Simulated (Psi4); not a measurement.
Energy and gradient calculation of CO2

The run: energy and gradient calculation of CO2, multiplicity 3. Method and program: revPBE/cc-pVTZ, UKS (Psi4 1.11).

The geometry is that of the parent species in another charge or spin state. The geometry comes from this level: PBE0-D4/def2-TZVP.

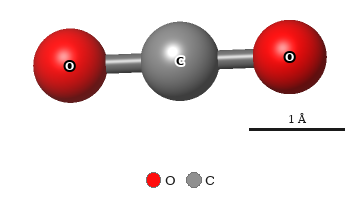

Fig. 1: The structure as given in the input (ball-and-stick view, seen at a tilt). Bond lengths as drawn: C–O 1.16 Å.

The input (co2.dat):
```
memory 2.2 GB

molecule {
  0 3
  O      0.371620    -1.091900     0.088230
  C      0.000120     0.000050     0.000070
  O     -0.371750     1.091850    -0.088290
  symmetry c1
  no_reorient
  no_com
}

set {
  basis                cc-pVTZ
  reference            uks
  puream               true
  e_convergence        1e-09
  d_convergence        1e-08
  scf_type             pk
  dft_radial_points    99
  dft_spherical_points 590
  maxiter              100
}

E, wfn = gradient("revpbe", return_wfn=True)
oeprop(wfn, "QUADRUPOLE", "DIPOLE", "LOWDIN_CHARGES", title="REVPBE")
```

Launch command:
```bash
psi4 -i co2.dat -o co2.out -n 1
```

Output:
```
Psi4 1.11 release

gradient() will perform analytic gradient computation.

   => Loading Basis Set <=

    Name: CC-PVTZ
    Role: ORBITAL
    Keyword: BASIS

         ---------------------------------------------------------
                                   SCF
                              UKS Reference
                        1 Threads,   2098 MiB Core
         ---------------------------------------------------------

  ==> Geometry <==

    Molecular point group: c1
    Full point group: C1

    Geometry (in Angstrom), charge = 0, multiplicity = 3:

       Center              X                  Y                   Z               Mass
    ------------   -----------------  -----------------  -----------------  -----------------
         O            0.371620000000    -1.091900000000     0.088230000000    15.994914619570
         C            0.000120000000     0.000050000000     0.000070000000    12.000000000000
         O           -0.371750000000     1.091850000000    -0.088290000000    15.994914619570

  Running in c1 symmetry.

  Rotational constants: A = 37847835.73778  B =      0.39381  C =      0.39381 [cm^-1]
  Rotational constants: A = 1134649570580.91870  B =  11806.10880  C =  11806.10867 [MHz]
  Nuclear repulsion =   58.554711849314685

  Charge       = 0
  Multiplicity = 3
  Electrons    = 22
  Nalpha       = 12
  Nbeta        = 10

  ==> Algorithm <==

  SCF Algorithm Type is PK.
  DIIS enabled.
  MOM disabled.
  Fractional occupation disabled.
  Guess Type is SAD.
  Energy threshold   = 1.00e-09
  Density threshold  = 1.00e-08
  Integral threshold = 1.00e-12

  ==> Primary Basis <==

  Basis Set: CC-PVTZ
    Blend: CC-PVTZ
    Number of shells: 30
    Number of basis functions: 90
    Number of Cartesian functions: 105
    Spherical Harmonics?: true
    Max angular momentum: 3

  ==> DFT Potential <==

   => LibXC <=

    Version 7.1.2

   => Composite Functional: REVPBE <=

    revPBE GGA Exchange-Correlation Functional

    Deriv               =              1
    GGA                 =           TRUE
    Meta                =          FALSE

    Exchange Hybrid     =          FALSE
    MP2 Hybrid          =          FALSE

   => Exchange Functionals <=

    1.0000   XC_GGA_X_PBE_R

   => Correlation Functionals <=

    1.0000     XC_GGA_C_PBE

   => LibXC Density Thresholds  <==

    XC_GGA_C_PBE:  1.00E-12
    XC_GGA_X_PBE_R:  1.00E-15

   => Molecular Quadrature <=

    Radial Scheme          =       TREUTLER
    Pruning Scheme         =           NONE
    Nuclear Scheme         =       TREUTLER

    Blocking Scheme        =         OCTREE
    BS radius alpha        =              1
    Pruning alpha          =              1
    Radial Points          =             99
    Spherical Points       =            590
    Total Points           =         167856
    Total Blocks           =           1304
    Max Points             =            256
    Max Functions          =             90
    Weights Tolerance      =       1.00E-15

  ==> Integral Setup <==

  Using in-core PK algorithm.
   Calculation information:
      Number of atoms:                   3
      Number of AO shells:              30
      Number of primitives:             78
      Number of atomic orbitals:       105
      Number of basis functions:        90

      Integral cutoff                 1.00e-12
      Number of threads:                 1

  Performing in-core PK
  Using 16773120 doubles for integral storage.
  We computed 108103 shell quartets total.
  Whereas there are 108345 unique shell quartets.

  ==> DiskJK: Disk-Based J/K Matrices <==

    J tasked:                  Yes
    K tasked:                   No
    wK tasked:                  No
    Memory [MiB]:             1187
    Schwarz Cutoff:          1E-12

  Cached 100.0% of DFT collocation blocks in 0.377 [GiB].

  Minimum eigenvalue in the overlap matrix is 1.6675320655E-03.
  Reciprocal condition number of the overlap matrix is 3.7192945061E-04.
    Using symmetric orthogonalization.

  ==> Pre-Iterations <==

  SCF Guess: Superposition of Atomic Densities via on-the-fly atomic UHF (no occupation information).

   -------------------------
    Irrep   Nso     Nmo
   -------------------------
     A         90      90
   -------------------------
    Total      90      90
   -------------------------

  ==> Iterations <==

                        Total Energy        Delta E     RMS |[F,P]|

   @UKS iter SAD:  -188.27434687716314   -1.88274e+02   0.00000e+00
   @UKS iter   1:  -188.21171563834241    6.26312e-02   6.00566e-03 ADIIS/DIIS
   @UKS iter   2:  -188.08802680948207    1.23689e-01   7.69992e-03 ADIIS/DIIS
   @UKS iter   3:  -188.31527126323900   -2.27244e-01   1.01012e-03 ADIIS/DIIS
   @UKS iter   4:  -188.31676528434022   -1.49402e-03   6.91285e-04 ADIIS/DIIS
   @UKS iter   5:  -188.31825955123406   -1.49427e-03   9.79293e-05 DIIS
   @UKS iter   6:  -188.31828829861951   -2.87474e-05   2.83870e-05 DIIS
   @UKS iter   7:  -188.31827560757344    1.26910e-05   6.76609e-05 DIIS
   @UKS iter   8:  -188.31829107347627   -1.54659e-05   2.83240e-06 DIIS
   @UKS iter   9:  -188.31829109573690   -2.22606e-08   1.49995e-06 DIIS
   @UKS iter  10:  -188.31829110501809   -9.28119e-09   3.67616e-07 DIIS
   @UKS iter  11:  -188.31829110570271   -6.84622e-10   3.94279e-08 DIIS
   @UKS iter  12:  -188.31829110571144   -8.72546e-12   8.16016e-09 DIIS
  Energy and wave function converged.

  ==> Post-Iterations <==

   Electrons on quadrature grid:
      Nalpha   =   11.9999999876 ; deviation = -1.236e-08
      Nbeta    =    9.9999999866 ; deviation = -1.342e-08
      Ntotal   =   21.9999999742 ; deviation = -2.578e-08

   @Spin Contamination Metric:   3.300346800E-03
   @S^2 Expected:                2.000000000E+00
   @S^2 Observed:                2.003300347E+00
   @S   Expected:                1.000000000E+00
   @S   Observed:                1.000000000E+00

    Orbital Energies [Eh]
    ---------------------

    Alpha Occupied:

       1A    -18.868373     2A    -18.868327     3A     -9.989494
       4A     -1.090162     5A     -1.056707     6A     -0.520586
       7A     -0.499349     8A     -0.478713     9A     -0.468021
      10A     -0.386430    11A     -0.348251    12A     -0.032439

    Alpha Virtual:

      13A      0.002283    14A      0.010871    15A      0.202280
      16A      0.233619    17A      0.245005    18A      0.301715
      19A      0.481353    20A      0.491927    21A      0.504826
      22A      0.513444    23A      0.548109    24A      0.552411
      25A      0.688547    26A      0.706044    27A      0.889905
      28A      0.923740    29A      0.937564    30A      1.021925
      31A      1.172273    32A      1.293274    33A      1.294006
      34A      1.560017    35A      1.560796    36A      1.651750
      37A      1.747176    38A      1.769541    39A      1.853260
      40A      1.916767    41A      1.940941    42A      2.043398
      43A      2.062122    44A      2.365843    45A      2.439255
      46A      2.510580    47A      2.512027    48A      2.760675
      49A      2.768551    50A      2.826241    51A      2.828200
      52A      2.886777    53A      2.905458    54A      3.303934
      55A      3.333433    56A      3.460308    57A      3.819789
      58A      3.856763    59A      3.866530    60A      4.060299
      61A      4.088810    62A      4.459026    63A      4.844486
      64A      4.898715    65A      4.898740    66A      4.969600
      67A      4.969667    68A      5.038519    69A      5.039445
      70A      5.637354    71A      5.637619    72A      5.803985
      73A      5.990856    74A      6.021231    75A      6.081555
      76A      6.082474    77A      6.103926    78A      6.105520
      79A      6.339628    80A      6.374148    81A      6.472780
      82A      6.714194    83A      6.784765    84A      6.815901
      85A      7.145378    86A      7.272542    87A      7.297719
      88A      7.460148    89A     12.966252    90A     14.315630

    Beta Occupied:

       1A    -18.852094     2A    -18.852042     3A     -9.980428
       4A     -1.054080     5A     -1.022582     6A     -0.489969
       7A     -0.456468     8A     -0.453016     9A     -0.417431
      10A     -0.331654

    Beta Virtual:

      11A     -0.294495    12A      0.020954    13A      0.035954
      14A      0.058238    15A      0.210368    16A      0.251095
      17A      0.265979    18A      0.332524    19A      0.488058
      20A      0.510420    21A      0.525509    22A      0.526512
      23A      0.583609    24A      0.584796    25A      0.713911
      26A      0.732087    27A      0.917856    28A      0.943307
      29A      0.968080    30A      1.044743    31A      1.192448
      32A      1.328672    33A      1.331972    34A      1.602638
      35A      1.605138    36A      1.689437    37A      1.776844
      38A      1.802113    39A      1.866885    40A      1.952836
      41A      1.978549    42A      2.066565    43A      2.083778
      44A      2.392541    45A      2.456264    46A      2.562439
      47A      2.562481    48A      2.821582    49A      2.821942
      50A      2.855925    51A      2.857239    52A      2.910350
      53A      2.939116    54A      3.346066    55A      3.380177
      56A      3.484735    57A      3.872905    58A      3.889760
      59A      3.910540    60A      4.100185    61A      4.130250
      62A      4.490522    63A      4.878577    64A      4.956698
      65A      4.957396    66A      5.028533    67A      5.029244
      68A      5.076643    69A      5.079178    70A      5.687251
      71A      5.689697    72A      5.827648    73A      6.028624
      74A      6.056720    75A      6.158184    76A      6.164202
      77A      6.171311    78A      6.177073    79A      6.381966
      80A      6.412453    81A      6.496995    82A      6.738847
      83A      6.822920    84A      6.852129    85A      7.162703
      86A      7.304796    87A      7.330587    88A      7.491689
      89A     12.999370    90A     14.347632

    Final Occupation by Irrep:
              A
    DOCC [    10 ]
    SOCC [     2 ]
    NA   [    12 ]
    NB   [    10 ]

  @UKS Final Energy:  -188.31829110571144

   => Energetics <=

    Nuclear Repulsion Energy =             58.5547118493146854
    One-Electron Energy =                -372.9713378591882247
    Two-Electron Energy =                 148.6549631324680831
    DFT Exchange-Correlation Energy =     -22.5566282283059856
    Empirical Dispersion Energy =           0.0000000000000000
    VV10 Nonlocal Energy =                  0.0000000000000000
    Total Energy =                       -188.3182911057114381

  UHF NO Occupations:
  HONO-2 :   10  A 1.9994442
  HONO-1 :   11  A 1.0000000
  HONO-0 :   12  A 1.0000000
  LUNO+0 :   13  A 0.0005558
  LUNO+1 :   14  A 0.0005125
  LUNO+2 :   15  A 0.0002677
  LUNO+3 :   16  A 0.0001677

Computation Completed

Properties will be evaluated at   0.000000,   0.000000,   0.000000 [a0]

Properties computed using the SCF density matrix

 Multipole Moments:

 ------------------------------------------------------------------------------------
     Multipole            Electronic (a.u.)      Nuclear  (a.u.)        Total (a.u.)
 ------------------------------------------------------------------------------------

 L = 1.  Multiply by 2.5417464519 to convert [e a0] to [Debye]
 Dipole X            :         -0.0007762           -0.0006047           -0.0013809
 Dipole Y            :         -0.0003473           -0.0001890           -0.0005362
 Dipole Z            :         -0.0006309           -0.0001134           -0.0007443
 Magnitude           :                                                    0.0016578

 ------------------------------------------------------------------------------------

	total time  =         24 seconds =       0.40 minutes

         ------------------------------------------------------------
                                   SCF GRAD
         ------------------------------------------------------------

  ==> Geometry <==

    Molecular point group: c1
    Full point group: C1

    Geometry (in Angstrom), charge = 0, multiplicity = 3:

       Center              X                  Y                   Z               Mass
    ------------   -----------------  -----------------  -----------------  -----------------
         O            0.371620000000    -1.091900000000     0.088230000000    15.994914619570
         C            0.000120000000     0.000050000000     0.000070000000    12.000000000000
         O           -0.371750000000     1.091850000000    -0.088290000000    15.994914619570

  Nuclear repulsion =   58.554711849314685

  ==> Basis Set <==

  Basis Set: CC-PVTZ
    Blend: CC-PVTZ
    Number of shells: 30
    Number of basis functions: 90
    Number of Cartesian functions: 105
    Spherical Harmonics?: true
    Max angular momentum: 3

  ==> DirectJKGrad: Integral-Direct SCF Gradients <==

    Gradient:                    1
    J tasked:                  Yes
    K tasked:                   No
    wK tasked:                  No
    Integrals threads:           1
    Schwarz Cutoff:          1E-12

  ==> DFT Potential <==

   => LibXC <=

    Version 7.1.2

   => Composite Functional: REVPBE <=

    revPBE GGA Exchange-Correlation Functional

    Deriv               =              1
    GGA                 =           TRUE
    Meta                =          FALSE

    Exchange Hybrid     =          FALSE
    MP2 Hybrid          =          FALSE

   => Exchange Functionals <=

    1.0000   XC_GGA_X_PBE_R

   => Correlation Functionals <=

    1.0000     XC_GGA_C_PBE

   => LibXC Density Thresholds  <==

    XC_GGA_C_PBE:  1.00E-12
    XC_GGA_X_PBE_R:  1.00E-15

   => Molecular Quadrature <=

    Radial Scheme          =       TREUTLER
    Pruning Scheme         =           NONE
    Nuclear Scheme         =       TREUTLER

    Blocking Scheme        =         OCTREE
    BS radius alpha        =              1
    Pruning alpha          =              1
    Radial Points          =             99
    Spherical Points       =            590
    Total Points           =         167856
    Total Blocks           =           1304
    Max Points             =            256
    Max Functions          =             90
    Weights Tolerance      =       1.00E-15

  -Total Gradient:
     Atom            X                  Y                   Z
    ------   -----------------  -----------------  -----------------
       1       -0.069039140118     0.203790631190    -0.016305235295
       2       -0.000593937622    -0.000212791292    -0.000318509397
       3        0.069633099888    -0.203577831086     0.016623756648

	total time  =         15 seconds =       0.25 minutes

Properties will be evaluated at   0.000000,   0.000000,   0.000000 [a0]

Properties computed using the REVPBE density matrix

 Multipole Moments:

 ------------------------------------------------------------------------------------
     Multipole            Electronic (a.u.)      Nuclear  (a.u.)        Total (a.u.)
 ------------------------------------------------------------------------------------

 L = 1.  Multiply by 2.5417464519 to convert [e a0] to [Debye]
 Dipole X            :         -0.0007762           -0.0006047           -0.0013809
 Dipole Y            :         -0.0003473           -0.0001890           -0.0005362
 Dipole Z            :         -0.0006309           -0.0001134           -0.0007443
 Magnitude           :                                                    0.0016578

 L = 2.  Multiply by 1.3450342976 to convert [e a0^2] to [Debye ang]
 Quadrupole XX       :        -19.3503876            7.8934673          -11.4569203
 Quadrupole XY       :         23.7250785          -23.1881270            0.5369515
 Quadrupole XZ       :         -2.0768000            1.8743761           -0.2024239
 Quadrupole YY       :        -81.0101369           68.1182626          -12.8918744
 Quadrupole YZ       :          5.6014597           -5.5062326            0.0952271
 Quadrupole ZZ       :        -11.4969194            0.4450878          -11.0518316
 Traceless XX        :         17.9354270          -17.5921386            0.3432885
 Traceless YY        :        -43.7243223           42.6326567           -1.0916656
 Traceless ZZ        :         25.7888952          -25.0405181            0.7483771

 ------------------------------------------------------------------------------------
  Lowdin Charges: (a.u.)
   Center  Symbol    Alpha    Beta     Spin     Total
       1     O     4.13900  3.47948  0.65953  0.38152
       2     C     3.72200  3.04104  0.68096 -0.76305
       3     O     4.13899  3.47948  0.65951  0.38153

  Total alpha = 12.00000, Total beta = 10.00000, Total charge =  0.00000

    Psi4 run time: 0:00:39.34
```

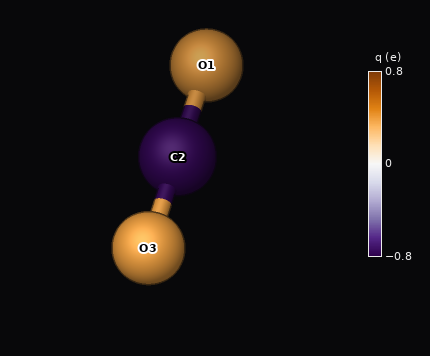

Fig. 2: Löwdin charges, as the colour of each atom (ball-and-stick view, seen at an oblique angle; atoms are numbered from 1 in the order of the input). By element: O +0.38 and C −0.76 e.

Summary:

```csv
quantity,value
outcome,converged
total energy,−188.318291 hartree
basis functions,90
largest force,11.097 eV/Å
⟨S²⟩,2.003
dipole moment,0.00 D
hardware,"1 thread of Intel Xeon @ 2.50GHz (Skylake/Cascade Lake), 189 GiB of memory available, shared host"
wall time,43 s
peak memory,0.74 GiB
```
